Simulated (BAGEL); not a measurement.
# A workflow on quartet [CrCl2]+

We compute a single-point energy (quartet [CrCl2]+, UHF/x2c-SV(P)all), then a single-point energy (quintet CrCl2, UHF/x2c-SVPall), then a single-point energy (quartet [CrCl2]+, UHF/x2c-SVPall), then a single-point energy (quintet CrCl2, UHF/x2c-TZVPall), then the energy (quartet [CrCl2]+, UHF/x2c-TZVPall), then the energy (quintet CrCl2, UHF/x2c-QZVPall), then the energy (quartet [CrCl2]+, UHF/x2c-QZVPall) of Cl2Cr. 

The results are computed with BAGEL 1.2.2.

3 further runs of the same task are left out: 3 set aside as unsound or not needed.

### 1 The molecule

[CrCl2]+ has 3 atoms, charge +1, and is taken as a quartet. SMILES of the parent species: `[Cl][Cr][Cl]`. Geometry: a GFN2-xTB relaxation, a rough one for these elements and not checked as a minimum. That shape belongs to the parent species and isn't relaxed for this state.

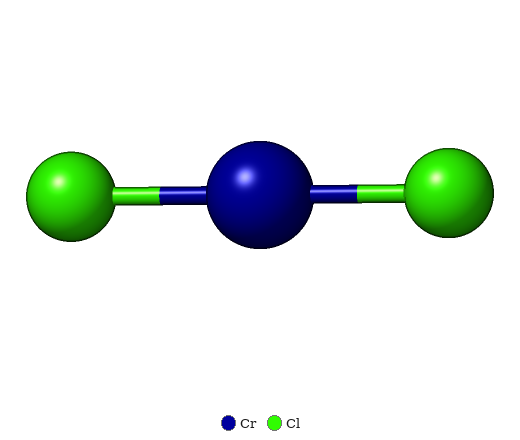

The structure, seen from a chosen angle (chromium blue, chlorine green).

### 2 The energy at UHF/x2c-SV(P)all (DKH2, density fitting with tzvpp-jkfit, property ionisation energy) (run 1)

job.json

```json
{ "bagel" : [

{
  "title" : "molecule",
  "basis" : "x2c-sv_p_all.json",
  "df_basis" : "tzvpp-jkfit",
  "angstrom" : true,
  "dkh" : true,
  "geometry" : [
    { "atom" : "Cr", "xyz" : [       0.000530,       0.000300,       0.000020 ] },
    { "atom" : "Cl", "xyz" : [      -0.015450,      -0.019270,       2.075180 ] },
    { "atom" : "Cl", "xyz" : [       0.014920,       0.018970,      -2.075210 ] }
  ]
},

{ "title" : "uhf", "charge" : 1, "nopen" : 3 },

{ "title" : "print", "file" : "orbitals.molden", "orbitals" : true }

]}
```

The basis set x2c-SV(P)all is read from a file made from the Basis Set Exchange's data (not shown).

On the command line:

```bash
$ BAGEL_NUM_THREADS=1 BAGEL job.json > job.out
```

Output:

```text
* using 1 threads per process

  ===============================================================
  ===============================================================

  *** Geometry ***

  { "atom" : "Cr", "xyz" : [      0.001002,      0.000567,      0.000038 ] },
  { "atom" : "Cl", "xyz" : [     -0.029196,     -0.036415,      3.921522 ] },
  { "atom" : "Cl", "xyz" : [      0.028195,      0.035848,     -3.921579 ] },

  Number of auxiliary basis functions:      520

  Since a DF basis is specified, we compute 2- and 3-index integrals:
    o Being stored without compression. Storage requirement is 0.018 GB

  Number of basis functions:       65
  Number of electrons      :       58

    * METHOD: MOLECULE                             0.77

  *** Open-shell HF ***

  === Nuclear Repulsion ===
   244.9116788312

      * DIIS with orbital gradients will be used.

  === UHF iteration (x2c-sv_p_all.json) ===
      0      -1970.52914660          0.02080132           0.39
      1      -1970.56979087          0.02701385           0.38
      2      -1970.59249061          0.02106336           0.47
      3      -1970.65178056          0.00280297           0.39
      4      -1970.65631671          0.00067826           0.34
      5      -1970.65729135          0.00027330           0.45
      6      -1970.65780009          0.00024477           0.46
      7      -1970.65810332          0.00019789           0.32
      8      -1970.65856755          0.00012763           0.34
      9      -1970.65845848          0.00005264           0.34
     10      -1970.65856935          0.00033059           0.34
     11      -1970.65858557          0.00009845           0.46
     12      -1970.65858648          0.00001045           0.49
     13      -1970.65858757          0.00000104           0.35
     14      -1970.65858760          0.00000042           0.33
     15      -1970.65858760          0.00000018           0.37
     16      -1970.65858760          0.00000004           0.47
     17      -1970.65858760          0.00000003           0.45
     18      -1970.65858760          0.00000000           0.34
    * SCF iteration converged.

    * S^2 (UHF) is 3.9832

    * Permanent dipole moment:
           (   -0.001488,    -0.000842,    -0.000159) a.u.

    * METHOD: UHF                                  8.16

    * METHOD: PRINT                                0.03

  ===============================================================
```

Run time: 9.9 s. Hardware: 1 thread of AMD EPYC (Zen 3), shared host; peak memory 0.11 GiB.

### 3 Quintet neutral CrCl2: a single-point energy at UHF/x2c-SVPall (DKH2, density fitting with tzvpp-jkfit, property ionisation energy) (run 2)

job.json

```json
{ "bagel": [

{
  "title": "molecule",
  "basis": "x2c-svpall.json",
  "df_basis": "tzvpp-jkfit",
  "angstrom": true,
  "dkh": true,
  "geometry": [
    { "atom": "Cr", "xyz": [       0.000530,       0.000300,       0.000020 ] },
    { "atom": "Cl", "xyz": [      -0.015450,      -0.019270,       2.075180 ] },
    { "atom": "Cl", "xyz": [       0.014920,       0.018970,      -2.075210 ] }
  ]
},

{
  "title": "uhf",
  "nopen": 4
},

{
  "title": "print",
  "file": "orbitals.molden",
  "orbitals": true
}

]}
```

The basis set x2c-SVPall is read from a file made from the Basis Set Exchange's data (not shown).

On the command line:

```bash
$ BAGEL_NUM_THREADS=1 BAGEL job.json > job.out
```

Output:

```text
* using 1 threads per process

  ===============================================================
  ===============================================================

  *** Geometry ***

  { "atom" : "Cr", "xyz" : [      0.001002,      0.000567,      0.000038 ] },
  { "atom" : "Cl", "xyz" : [     -0.029196,     -0.036415,      3.921522 ] },
  { "atom" : "Cl", "xyz" : [      0.028195,      0.035848,     -3.921579 ] },

  Number of auxiliary basis functions:      520

  Since a DF basis is specified, we compute 2- and 3-index integrals:
    o Being stored without compression. Storage requirement is 0.022 GB

  Number of basis functions:       72
  Number of electrons      :       58

    * METHOD: MOLECULE                             0.93

  *** Open-shell HF ***

  === Nuclear Repulsion ===
   244.9116788312

      * DIIS with orbital gradients will be used.

  === UHF iteration (x2c-svpall.json) ===
      0      -1970.88421987          0.02286573           0.41
      1      -1970.98127395          0.02056724           0.46
      2      -1971.03000897          0.01071152           0.38
      3      -1971.05405817          0.00208164           0.44
      4      -1971.05684389          0.00066269           0.43
      5      -1971.05722344          0.00020230           0.41
      6      -1971.05726477          0.00005073           0.47
      7      -1971.05726657          0.00001019           0.33
      8      -1971.05726679          0.00000367           0.43
      9      -1971.05726684          0.00000113           0.39
     10      -1971.05726685          0.00000040           0.33
     11      -1971.05726685          0.00000013           0.54
     12      -1971.05726685          0.00000004           0.49
     13      -1971.05726685          0.00000001           0.42
     14      -1971.05726685          0.00000000           0.36
    * SCF iteration converged.

    * S^2 (UHF) is 6.0229

    * Permanent dipole moment:
           (   -0.001467,    -0.000830,    -0.000116) a.u.

    * METHOD: UHF                                  7.37

    * METHOD: PRINT                                0.04

  ===============================================================
```

It took 9.3 s on 1 thread of AMD EPYC (Zen 3), shared host; peak memory 0.11 GiB.

Runs 3 to 6 aren't shown in full; the table further down has their settings and results.

### 4 A single-point energy at UHF/x2c-QZVPall (DKH2, density fitting with qzvpp-jkfit, property ionisation energy) (run 7)

input.json

```json
{ "bagel" : [

{
  "title" : "molecule",
  "basis" : "x2c-qzvpall.json",
  "df_basis" : "qzvpp-jkfit",
  "angstrom" : true,
  "dkh" : true,
  "geometry" : [
    { "atom" : "Cr", "xyz" : [    0.000530,    0.000300,    0.000020 ] },
    { "atom" : "Cl", "xyz" : [   -0.015450,   -0.019270,    2.075180 ] },
    { "atom" : "Cl", "xyz" : [    0.014920,    0.018970,   -2.075210 ] }
  ]
},
{
  "title" : "uhf",
  "charge" : 1,
  "nopen" : 3
},
{
  "title" : "print",
  "file" : "orbitals.molden",
  "orbitals" : true
}

]}
```

The basis set x2c-QZVPall is read from a file made from the Basis Set Exchange's data (not shown).

On the command line:

```bash
$ BAGEL_NUM_THREADS=1 BAGEL input.json > input.out
```

Output:

```text
* using 1 threads per process

  ===============================================================
  ===============================================================

  *** Geometry ***

  { "atom" : "Cr", "xyz" : [      0.001002,      0.000567,      0.000038 ] },
  { "atom" : "Cl", "xyz" : [     -0.029196,     -0.036415,      3.921522 ] },
  { "atom" : "Cl", "xyz" : [      0.028195,      0.035848,     -3.921579 ] },

  Number of auxiliary basis functions:      520

  Since a DF basis is specified, we compute 2- and 3-index integrals:
    o Being stored without compression. Storage requirement is 0.214 GB

  Number of basis functions:      227
  Number of electrons      :       58

    * METHOD: MOLECULE                             2.70

  *** Open-shell HF ***

  === Nuclear Repulsion ===
   244.9116788312

      * DIIS with orbital gradients will be used.

  === UHF iteration (x2c-qzvpall.json) ===
      0      -1970.93167379          0.02064921           1.69
      1      -1970.49601475          0.04882126           1.59
      2      -1970.26037049          0.04198959           1.55
      3      -1971.20252243          0.00818488           1.51
      4      -1971.24093860          0.00145166           1.71
      5      -1971.24486737          0.00056720           1.54
      6      -1971.24555065          0.00009354           1.97
      7      -1971.24557376          0.00003310           1.94
      8      -1971.24557994          0.00000779           2.05
      9      -1971.24558193          0.00000634           1.55
     10      -1971.24558310          0.00000346           1.76
     11      -1971.24558419          0.00000375           1.80
     12      -1971.24558475          0.00000244           2.04
     13      -1971.24558503          0.00000089           1.61
     14      -1971.24558505          0.00000019           1.67
     15      -1971.24558505          0.00000017           1.67
     16      -1971.24558505          0.00000005           1.43
     17      -1971.24558505          0.00000002           1.67
     18      -1971.24558505          0.00000001           1.62
    * SCF iteration converged.

    * S^2 (UHF) is 3.8637

    * Permanent dipole moment:
           (   -0.001432,    -0.000810,    -0.000178) a.u.

    * METHOD: UHF                                 36.14

    * METHOD: PRINT                                0.28

  ===============================================================
```

Run time: 40 s. Hardware: 1 thread of AMD EPYC (Zen 3), shared host; peak memory 0.4 GiB.

### 5 The series

| run | level | integral approximation | partner | energy (Eh) | ⟨S²⟩ | wall time |
| --- | --- | --- | --- | --- | --- | --- |
| 1 | UHF/x2c-SV(P)all (DKH2, density fitting with tzvpp-jkfit, property ionisation energy) | tzvpp-jkfit | cation | -1970.658588 | 3.983 | 9.9 s |
| 2 | UHF/x2c-SVPall (DKH2, density fitting with tzvpp-jkfit, property ionisation energy) | tzvpp-jkfit | base | -1971.057267 | 6.023 | 9.3 s |
| 3 | UHF/x2c-SVPall (DKH2, density fitting with tzvpp-jkfit, property ionisation energy) | tzvpp-jkfit | cation | -1970.664418 | 3.957 | 17 s |
| 4 | UHF/x2c-TZVPall (DKH2, density fitting with tzvpp-jkfit, property ionisation energy) | tzvpp-jkfit | base | -1971.560399 | 6.023 | 20 s |
| 5 | UHF/x2c-TZVPall (DKH2, density fitting with tzvpp-jkfit, property ionisation energy) | tzvpp-jkfit | cation | -1971.181489 | 3.878 | 21 s |
| 6 | UHF/x2c-QZVPall (DKH2, density fitting with qzvpp-jkfit, property ionisation energy) | qzvpp-jkfit | base | -1971.620473 | 6.022 | 40 s |
| 7 | UHF/x2c-QZVPall (DKH2, density fitting with qzvpp-jkfit, property ionisation energy) | qzvpp-jkfit | cation | -1971.245585 | 3.864 | 40 s |

### 6 Outcome

| quantity | value |
| --- | --- |
| run 7, UHF/x2c-QZVPall: total energy | -1971.24559 Eh |
| run 7, UHF/x2c-QZVPall: ⟨S²⟩ | 3.864 |
| vertical ionisation energy (to the quartet cation), UHF/x2c-SVPall | 10.690 eV |
| vertical ionisation energy (to the quartet cation), UHF/x2c-TZVPall | 10.311 eV |
| vertical ionisation energy (to the quartet cation), UHF/x2c-QZVPall | 10.201 eV |

In words: At UHF/x2c-SVPall: removing an electron at fixed nuclei costs 10.69 eV (247 kcal/mol). Its partner is spin-contaminated (⟨S²⟩ = 3.96 against 3.75), so the difference is in doubt. At UHF/x2c-TZVPall: removing an electron at fixed nuclei costs 10.31 eV (995 kJ/mol). At UHF/x2c-QZVPall: the vertical ionisation energy comes to 10.20 eV (235 kcal/mol). Spin contamination of the reference: run 1 ⟨S²⟩ = 3.98, run 3 ⟨S²⟩ = 3.96, run 5 ⟨S²⟩ = 3.88, run 7 ⟨S²⟩ = 3.86. All runs together took 2.6 min, the longest 40 s.
